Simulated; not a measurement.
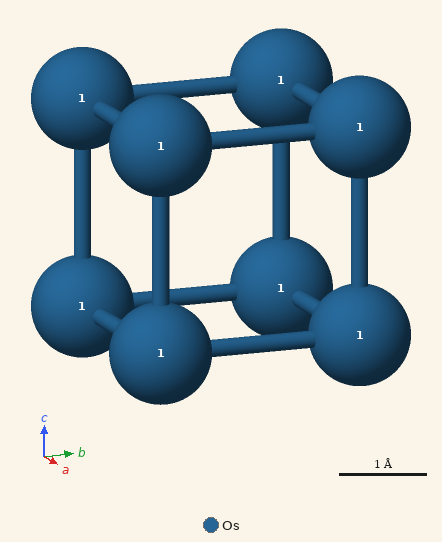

Figure 1. The structure as given in the input (ball-and-stick view of the cell of the calculation, seen slightly off an axis; atoms are numbered from 1 in the order of the input). An atom can appear more than once, as a periodic image. Near neighbours in the periodic cell (some may lie outside the picture): Os has 6 Os at 2.47 Å.

**Geometry relaxation, with input and output: Os**

The run: geometry relaxation of Os (Pm-3m, 1 atom in the cell). Method and program: DFT, PBEsol, PAW with the program's default frozen-core files, scalar-relativistic, no spin polarisation.

The structure was built on a prototype by a generator; it need not be a known phase. It belongs to a series of runs on one base structure; here: cell relaxed at zero pressure. Figures and captions count atoms from 1; the log counts them from 0 in places.

Input file
```yaml
crystal:
  lattice:
    - [2.4665145592, 0.0, 0.0]
    - [0.0, 2.4665145592, 0.0]
    - [0.0, 0.0, 2.4665145592]
  atoms:
    - { symbol: Os, position: [0.0, 0.0, 0.0] }
kpoints:
  mp_grid: { grid: [15, 15, 15] }
scf:
  occupations: { method: fermi_dirac, width: 0.1 }
hamiltonian:
  xc: pbesol
  pseudopotentials: { kind: paw }
output:
  forces: true
  stress: true
relax:
  f_tol: 0.005
  max_steps: 40
  cell: {}
```

Machine: 1 thread of Arm Neoverse V1, 112 GiB of memory available, shared host.

Command:
```bash
dft run input.yaml --threads 1 --pin off --max-ram 2048MiB --backend cpu --events-out ev --progress --plain --runs-dir out
```

What the program printed
```
Engine: dft, aarch64-unknown-linux-gnu
Pseudopotentials: kind: paw
Pseudopotential: Os, paw, valence charge 16, recommended cutoff 420 eV (normal), Os.paw
Functional definition: PBEsol
  exchange = pbesol_x
  correlation = pbesol_c
Crystal: 1 atoms, lattice volume = 15.006 Å³
Basis set: ecut = 420 eV, 257 PW (Γ), exchange–correlation on 36×36×36 points (8 copies of the dense FFT grid, shifted against one another)
Bands: 12, of which v1, the nominal top of the filled ones, is band 8 counted from 1 (7 counted from 0)
Symmetry: 48 space group operations
Space group: Pm-3m (ITA 221), of the structure as read, at distance tolerance 2.5e-5 Å
k-points: 120 of 3375
Non-local potential: Os, projectors of the file, l = 0: 3, l = 1: 2, l = 2: 2, l = 3: 1
PAW form: soft (Blöchl's): semilocal exchange-correlation on the pseudo side does not see the compensation charge
PAW frozen core: Os, regenerated for the run's functional, and the local potential with it (the file was generated under x = pbe(κ = 0.804, μ = 0.2195149727645171), c = pbe(β = 0.06672455060314922))
PAW one-centre angular grid: Os, 590 points (default); XC on 64 Gauss nodes
Initial density: superposition of atomic densities (neutral atoms: chi_scale 0, normalization atom), corrected by the library's trained network
Initial wavefunctions: pseudopotential atomic-orbital guess
Functional: x = pbesol(κ = 0.804, μ = 0.12345679012345678), c = pbesol(β = 0.046)
SCF iter   1: F=—  HF=-11249.352249 eV  |F-HF|=—  |Δ(HF+E_count)|=         —  Δρ=3.81e-3  dr2=8.74e-4  ethr=1.77e-3  ⟨swp⟩=5.0  Hψ=7362  notcnv=0
preconditioner: auto → none  [metal: Δε(μ)=0.033 eV  Ē_g=11.457 eV  σ=0.100 eV  W_gap=0.08  n_scr=6 (ndim 8)  ℏωp=27.1 eV  f_vac=0.000  D(μ)=1.18/eV (n_scr^D=18)  sad-step TF]
SCF iter   2: F=—  HF=-11249.352201 eV  |F-HF|=—  |Δ(HF+E_count)|=   4.82e-5  Δρ=2.25e-3  dr2=3.07e-4  ethr=5.46e-6  ⟨swp⟩=1.9  Hψ=2742  notcnv=0
SCF iter   3: F=—  HF=-11249.352443 eV  |F-HF|=—  |Δ(HF+E_count)|=   2.42e-4  Δρ=2.59e-4  dr2=8.46e-6  ethr=1.92e-6  ⟨swp⟩=2.2  Hψ=1722  notcnv=0
SCF iter   4: F=—  HF=-11249.352426 eV  |F-HF|=—  |Δ(HF+E_count)|=   1.76e-5  Δρ=6.98e-5  dr2=2.19e-7  ethr=5.29e-8  ⟨swp⟩=2.7  Hψ=2371  notcnv=0
iter 5 did not close the SCF: its close was put off for the readings that it lacked (scf_convergence_deferred on its scf_iter line)
SCF iter   5: F=-11249.352426 eV  HF=-11249.352426 eV  |F-HF|=9.17e-10  |Δ(HF+E_count)|=   4.82e-8  Δρ=8.19e-6  dr2=3.62e-9  ethr=1.37e-9  ⟨swp⟩=2.1  Hψ=1917  notcnv=0
SCF iter   6: F=-11249.352426 eV  HF=-11249.352426 eV  |F-HF|=1.27e-11  |Δ(HF+E_count)|=   1.54e-9  Δρ=9.90e-7  dr2=6.95e-11  ethr=2.26e-11  ⟨swp⟩=1.7  Hψ=4415  notcnv=0
SCF 1 converged in 6 iterations: F = -11249.352426 eV  dr2 = 6.95e-11
  greatest PAW one-centre occupation: 1.000 electrons in one spin orbital (limit 2), on the Os atom at site 0 (counted from 0), in its partial waves of l = 0
relax step   1: F+E_penalty+E_count = -11249.35242565 eV  Δ(F+E_penalty+E_count) = +0.000e0 eV  max|allowed force component| = 0.000e0 eV/Å  Δτ_max = 0.0000 Å  P = +27.629 GPa  Ω = 15.006 Å³  (6 SCF iters, dr2 threshold 1.00e-7 eV, accepted)
Crystal: 1 atoms, lattice volume = 17.309 Å³
Basis set: ecut = 420 eV, 341 PW (Γ), exchange–correlation on 36×36×36 points (8 copies of the dense FFT grid, shifted against one another)
Initial density: handed on by an earlier stage of this run
Initial wavefunctions: those handed on with the density
iter 1 solved again at ethr=2.73e-5 eV; its pass at ethr=3.10e-3 eV (dr2=4.37e-3 eV) is discarded
SCF iter   1: F=—  HF=-11249.388827 eV  |F-HF|=—  |Δ(HF+E_count)|=         —  Δρ=5.31e-3  dr2=4.32e-3  ethr=2.73e-5  ⟨swp⟩=1.0  Hψ=10148  notcnv=0
preconditioner: auto → none  [metal: Δε(μ)=0.011 eV  Ē_g=10.046 eV  σ=0.100 eV  W_gap=0.03  n_scr=6 (ndim 8)  ℏωp=25.2 eV  f_vac=0.000  D(μ)=1.42/eV (n_scr^D=18)]
SCF iter   2: F=—  HF=-11249.388686 eV  |F-HF|=—  |Δ(HF+E_count)|=   1.41e-4  Δρ=2.35e-3  dr2=5.29e-4  ethr=2.70e-5  ⟨swp⟩=2.5  Hψ=1976  notcnv=0
SCF iter   3: F=—  HF=-11249.388863 eV  |F-HF|=—  |Δ(HF+E_count)|=   1.77e-4  Δρ=7.05e-4  dr2=6.50e-5  ethr=3.30e-6  ⟨swp⟩=1.8  Hψ=1987  notcnv=0
SCF iter   4: F=—  HF=-11249.388850 eV  |F-HF|=—  |Δ(HF+E_count)|=   1.25e-5  Δρ=6.56e-5  dr2=2.24e-7  ethr=4.06e-7  ⟨swp⟩=2.3  Hψ=1920  notcnv=0
SCF iter   5: F=-11249.388851 eV  HF=-11249.388851 eV  |F-HF|=6.37e-10  |Δ(HF+E_count)|=   1.14e-7  Δρ=4.58e-6  dr2=1.17e-9  ethr=6.25e-10  ⟨swp⟩=4.0  Hψ=4319  notcnv=0
SCF 2 converged in 5 iterations: F = -11249.388851 eV  dr2 = 1.17e-9
relax step   2: F+E_penalty+E_count = -11249.38885057 eV  Δ(F+E_penalty+E_count) = -3.642e-2 eV  max|allowed force component| = 0.000e0 eV/Å  Δτ_max = 0.0000 Å  P = -16.659 GPa  Ω = 17.309 Å³  energy of the carried Pulay correction = -8.916e-4 eV  (5 SCF iters, dr2 threshold 1.00e-7 eV, accepted)
Crystal: 1 atoms, lattice volume = 16.364 Å³
Basis set: ecut = 420 eV, 305 PW (Γ), exchange–correlation on 36×36×36 points (8 copies of the dense FFT grid, shifted against one another)
iter 1 solved again at ethr=2.57e-6 eV; its pass at ethr=3.10e-3 eV (dr2=4.12e-4 eV) is discarded
SCF iter   1: F=—  HF=-11249.448125 eV  |F-HF|=—  |Δ(HF+E_count)|=         —  Δρ=1.97e-3  dr2=4.17e-4  ethr=2.57e-6  ⟨swp⟩=1.6  Hψ=10139  notcnv=0
preconditioner: auto → none  [metal: Δε(μ)=0.038 eV  Ē_g=10.594 eV  σ=0.100 eV  W_gap=0.09  n_scr=6 (ndim 8)  ℏωp=26.0 eV  f_vac=0.000  D(μ)=1.32/eV (n_scr^D=18)]
SCF iter   2: F=—  HF=-11249.448147 eV  |F-HF|=—  |Δ(HF+E_count)|=   2.15e-5  Δρ=9.24e-4  dr2=6.91e-5  ethr=2.57e-6  ⟨swp⟩=2.0  Hψ=1854  notcnv=0
SCF iter   3: F=—  HF=-11249.448144 eV  |F-HF|=—  |Δ(HF+E_count)|=   3.14e-6  Δρ=2.14e-4  dr2=6.83e-6  ethr=4.32e-7  ⟨swp⟩=1.6  Hψ=1919  notcnv=0
SCF iter   4: F=-11249.448143 eV  HF=-11249.448143 eV  |F-HF|=8.99e-9  |Δ(HF+E_count)|=   7.31e-7  Δρ=2.38e-5  dr2=2.51e-8  ethr=6.25e-10  ⟨swp⟩=3.0  Hψ=5903  notcnv=0
SCF 3 converged in 4 iterations: F = -11249.448143 eV  dr2 = 2.51e-8
relax step   3: F+E_penalty+E_count = -11249.44814285 eV  Δ(F+E_penalty+E_count) = -5.929e-2 eV  max|allowed force component| = 0.000e0 eV/Å  Δτ_max = 0.0000 Å  P = -2.576 GPa  Ω = 16.364 Å³  energy of the carried Pulay correction = -5.416e-4 eV  (4 SCF iters, dr2 threshold 1.00e-7 eV, accepted)
Crystal: 1 atoms, lattice volume = 16.224 Å³
iter 1 solved again at ethr=1.07e-7 eV; its pass at ethr=3.10e-3 eV (dr2=1.71e-5 eV) is discarded
SCF iter   1: F=—  HF=-11249.449386 eV  |F-HF|=—  |Δ(HF+E_count)|=         —  Δρ=3.12e-4  dr2=1.24e-5  ethr=1.07e-7  ⟨swp⟩=2.0  Hψ=9393  notcnv=0
preconditioner: auto → none  [metal: Δε(μ)=0.038 eV  Ē_g=10.678 eV  σ=0.100 eV  W_gap=0.10  n_scr=6 (ndim 8)  ℏωp=26.1 eV  f_vac=0.000  D(μ)=1.31/eV (n_scr^D=18)]
SCF iter   2: F=—  HF=-11249.449364 eV  |F-HF|=—  |Δ(HF+E_count)|=   2.20e-5  Δρ=1.40e-4  dr2=1.64e-6  ethr=7.73e-8  ⟨swp⟩=2.5  Hψ=1961  notcnv=0
SCF iter   3: F=—  HF=-11249.449364 eV  |F-HF|=—  |Δ(HF+E_count)|=   8.08e-7  Δρ=3.85e-5  dr2=1.79e-7  ethr=1.02e-8  ⟨swp⟩=1.5  Hψ=1921  notcnv=0
SCF iter   4: F=-11249.449364 eV  HF=-11249.449364 eV  |F-HF|=1.78e-10  |Δ(HF+E_count)|=   4.17e-8  Δρ=3.68e-6  dr2=6.44e-10  ethr=6.25e-10  ⟨swp⟩=4.0  Hψ=4369  notcnv=0
SCF 4 converged in 4 iterations: F = -11249.449364 eV  dr2 = 6.44e-10
relax step   4: F+E_penalty+E_count = -11249.44936442 eV  Δ(F+E_penalty+E_count) = -1.222e-3 eV  max|allowed force component| = 0.000e0 eV/Å  Δτ_max = 0.0000 Å  P = -0.069 GPa  Ω = 16.224 Å³  energy of the carried Pulay correction = -4.879e-4 eV  (4 SCF iters, dr2 threshold 1.00e-7 eV, accepted)
Crystal: 1 atoms, lattice volume = 16.220 Å³
iter 1 solved again at ethr=8.58e-11 eV; its pass at ethr=3.10e-3 eV (dr2=1.37e-8 eV) is discarded
SCF iter   1: F=—  HF=-11249.449389 eV  |F-HF|=—  |Δ(HF+E_count)|=         —  Δρ=9.12e-6  dr2=9.25e-9  ethr=8.58e-11  ⟨swp⟩=2.0  Hψ=9331  notcnv=0
preconditioner: auto → none  [metal: Δε(μ)=0.038 eV  Ē_g=10.680 eV  σ=0.100 eV  W_gap=0.10  n_scr=6 (ndim 8)  ℏωp=26.1 eV  f_vac=0.000  D(μ)=1.31/eV (n_scr^D=18)]
SCF iter   2: F=-11249.449367 eV  HF=-11249.449367 eV  |F-HF|=1.30e-9  |Δ(HF+E_count)|=   2.24e-5  Δρ=3.92e-6  dr2=1.18e-9  ethr=5.78e-11  ⟨swp⟩=3.9  Hψ=4191  notcnv=0
SCF 5 converged in 2 iterations: F = -11249.449367 eV  dr2 = 1.18e-9
relax step   5: F+E_penalty+E_count = -11249.44936669 eV  Δ(F+E_penalty+E_count) = -2.272e-6 eV  max|allowed force component| = 0.000e0 eV/Å  Δτ_max = 0.0000 Å  P = +0.001 GPa  Ω = 16.220 Å³  energy of the carried Pulay correction = -4.864e-4 eV  (2 SCF iters, dr2 threshold 1.18e-8 eV, accepted)
Initial wavefunctions: pseudopotential atomic-orbital guess (no wavefunctions were taken with the density)
iter 1 solved again at ethr=1.99e-8 eV; its pass at ethr=3.10e-3 eV (dr2=3.18e-6 eV) is discarded
SCF iter   1: F=—  HF=-11249.449708 eV  |F-HF|=—  |Δ(HF+E_count)|=         —  Δρ=7.20e-4  dr2=2.30e-6  ethr=1.99e-8  ⟨swp⟩=2.9  Hψ=11336  notcnv=0
preconditioner: auto → none  [metal: Δε(μ)=0.038 eV  Ē_g=10.679 eV  σ=0.100 eV  W_gap=0.10  n_scr=6 (ndim 8)  ℏωp=26.1 eV  f_vac=0.000  D(μ)=1.31/eV (n_scr^D=18)]
SCF iter   2: F=—  HF=-11249.449736 eV  |F-HF|=—  |Δ(HF+E_count)|=   2.83e-5  Δρ=3.59e-4  dr2=5.50e-7  ethr=1.44e-8  ⟨swp⟩=1.0  Hψ=1440  notcnv=0
SCF iter   3: F=—  HF=-11249.449744 eV  |F-HF|=—  |Δ(HF+E_count)|=   7.72e-6  Δρ=7.11e-6  dr2=3.24e-9  ethr=3.44e-9  ⟨swp⟩=1.0  Hψ=1440  notcnv=0
SCF iter   4: F=—  HF=-11249.449744 eV  |F-HF|=—  |Δ(HF+E_count)|=   1.76e-9  Δρ=1.98e-6  dr2=2.52e-10  ethr=2.03e-11  ⟨swp⟩=2.1  Hψ=2297  notcnv=0
SCF iter   5: F=—  HF=-11249.449744 eV  |F-HF|=—  |Δ(HF+E_count)|=  8.73e-11  Δρ=5.37e-7  dr2=1.08e-11  ethr=1.57e-12  ⟨swp⟩=2.6  Hψ=2247  notcnv=0
SCF iter   6: F=-11249.449744 eV  HF=-11249.449744 eV  |F-HF|=1.82e-12  |Δ(HF+E_count)|=  1.27e-11  Δρ=5.03e-8  dr2=5.49e-14  ethr=1.00e-12  ⟨swp⟩=4.9  Hψ=5224  notcnv=0
SCF 6 converged in 6 iterations: F = -11249.449744 eV  dr2 = 5.49e-14
relax step   6: F+E_penalty+E_count = -11249.44974400 eV  Δ(F+E_penalty+E_count) = -3.773e-4 eV  max|allowed force component| = 0.000e0 eV/Å  Δτ_max = 0.0000 Å  P = -0.019 GPa  Ω = 16.220 Å³  stress off target by 1.87e-2 GPa  SCF on the basis re-selected at this cell (its energy is not comparable with the rows above)  (6 SCF iters)
```

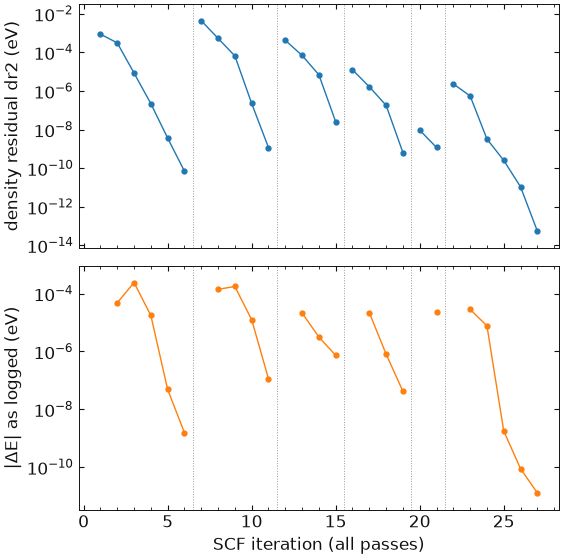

Figure 2. Convergence of the self-consistent field: density residual dr2 and size of the energy change against the SCF iteration. The dotted lines part the SCF passes of the relaxation: geometry steps, rejected trials and re-solves on a re-selected basis. The 6 passes take 2 to 6 iterations each, 27 in all.

```
basis re-selected at this cell: Δ(F+E_penalty+E_count) = -3.773e-4 eV, ΔP = -0.020 GPa vs the last step (what re-selecting the basis moved, of the pressure what is left beyond the Pulay correction that the steps carried, after the strain that the cell walked since its last selection, with what the two solves' SCF thresholds leave and, on support functions, any second-order correction that the steps lacked; it is no measure of the basis error at this ecutwfc). This SCF's stress stands 1.87e-2 GPa from its target on what of the cell is left free (relax.cell.stress_tol is 5.00e-2 GPa) and its largest allowed force component is 0.00e0 eV/Å (relax.f_tol is 5.00e-3 eV/Å): within both
SCF converged after 6 iterations
Free energy (F): -11249.449744 eV
Harris-Foulkes:  -11249.449744 eV  (|F-HF|=1.82e-12)
Internal energy: -11249.406749 eV  (E = F + TS)
E sigma→0 (E₀):  -11249.428246 eV
Entropy (-TS):   -0.042995 eV (-42.995 meV/atom)
Fermi energy:    21.670994 eV
--- Per-component energies (eV) ---
  E_band       = -128.838631
  E_kinetic    = 562.731785
  E_local      = -1009.767950  (includes V_loc(G=0)·N_el)
  E_nonlocal   = 2.435746
  E_hartree    = 405.350429
  E_xc         = -264.160066
  E_vxc        = -282.348646  (∫ρ·V_xc dr)
  E_paw        = -8880.306276  (= ΣΔE_a)
  E_vpaw       = -212.590340  (= ΣTr[D̂ρ^β])
  E_aug_tail   = -0.000075  (compensation charges beyond the density's cutoff)
  E_ewald      = -2065.938274
  E_core_change = 0.247933  (= ΣΔE_core)
  E_smearing   = -0.042995  (= −TS)
  E_closure    = -0.000000  (closes the sum)
  Σ components = -11249.449744   (vs F -11249.449744, Δ=0.00e0)
--- Forces (eV/Å), atoms counted from 1 ---
  atom   1  Os     0.00000000     0.00000000     0.00000000
  max |Σ_I F_I| component: 8.22e-33 eV/Å
--- Stress (GPa, compression-positive) ---
       -0.018735      -0.000000      -0.000000
       -0.000000      -0.018735      -0.000000
       -0.000000      -0.000000      -0.018735
  P = ⅓ Tr σ = -0.0187 GPa (-0.187 kbar)
--- Relaxed structure (5 steps of the walk, 5 accepted, 1 SCFs on fresh bases) ---
  F+E_penalty+E_count = -11249.44974400 eV   max|allowed force component| = 0.000e0 eV/Å   (the final SCF, on the basis selected at the relaxed cell)
  cell:  # Å, volume = 16.2199 Å³
    - [2.5313331119223803, -1.6706439179046568e-33, -6.520075332560955e-35]
    - [-1.6706439179046568e-33, 2.5313331119223803, 6.419766481290786e-35]
    - [-1.0030885127016853e-36, 6.419766481290786e-35, 2.5313331119223803]
  atoms:
    - { symbol: Os, position: [0.0, 0.0, 0.0] }
```

Trajectory as extended XYZ (Å, eV, eV/Å), 6 frames, from step=1 to step=6
```
1
Lattice="2.4665 0.0000 0.0000 0.0000 2.4665 0.0000 0.0000 0.0000 2.4665" Properties=species:S:1:pos:R:3:forces:R:3 step=1 energy=-11249.35243 pressure_GPa=27.63
Os    0.0000    0.0000    0.0000    0.0000   0.0000   0.0000
1
Lattice="2.5868 0.0000 0.0000 0.0000 2.5868 0.0000 0.0000 0.0000 2.5868" Properties=species:S:1:pos:R:3:forces:R:3 step=2 energy=-11249.38885 pressure_GPa=-16.66
Os    0.0000    0.0000    0.0000    0.0000   0.0000   0.0000
1
Lattice="2.5388 0.0000 0.0000 0.0000 2.5388 0.0000 0.0000 0.0000 2.5388" Properties=species:S:1:pos:R:3:forces:R:3 step=3 energy=-11249.44814 pressure_GPa=-2.58
Os    0.0000    0.0000    0.0000    0.0000   0.0000   0.0000
1
Lattice="2.5315 0.0000 0.0000 0.0000 2.5315 0.0000 0.0000 0.0000 2.5315" Properties=species:S:1:pos:R:3:forces:R:3 step=4 energy=-11249.44936 pressure_GPa=-0.07
Os    0.0000    0.0000    0.0000    0.0000   0.0000   0.0000
1
Lattice="2.5313 0.0000 0.0000 0.0000 2.5313 0.0000 0.0000 0.0000 2.5313" Properties=species:S:1:pos:R:3:forces:R:3 step=5 energy=-11249.44937 pressure_GPa=0.00
Os    0.0000    0.0000    0.0000    0.0000   0.0000   0.0000
1
Lattice="2.5313 0.0000 0.0000 0.0000 2.5313 0.0000 0.0000 0.0000 2.5313" Properties=species:S:1:pos:R:3:forces:R:3 step=6 energy=-11249.44974 pressure_GPa=-0.02
Os    0.0000    0.0000    0.0000    0.0000   0.0000   0.0000
```

Results in brief

- outcome: converged
- space group (tolerance 0.01 Å): Pm-3m (221)
- electrons treated: 16
- free energy: −11249.4497 eV
- Fermi energy: 21.671 eV
- pressure: −0.02 GPa
- final volume: 16.22 Å³
- largest force (length of the vector) at the end: under 0.001 eV/Å
- final cell: a = 2.531 Å, b = 2.531 Å, c = 2.531 Å, α = 90.00°, β = 90.00°, γ = 90.00°
- wall time: 8.3 s
- peak memory: 0.28 GiB

Spin–orbit coupling is left out, which matters for Os.
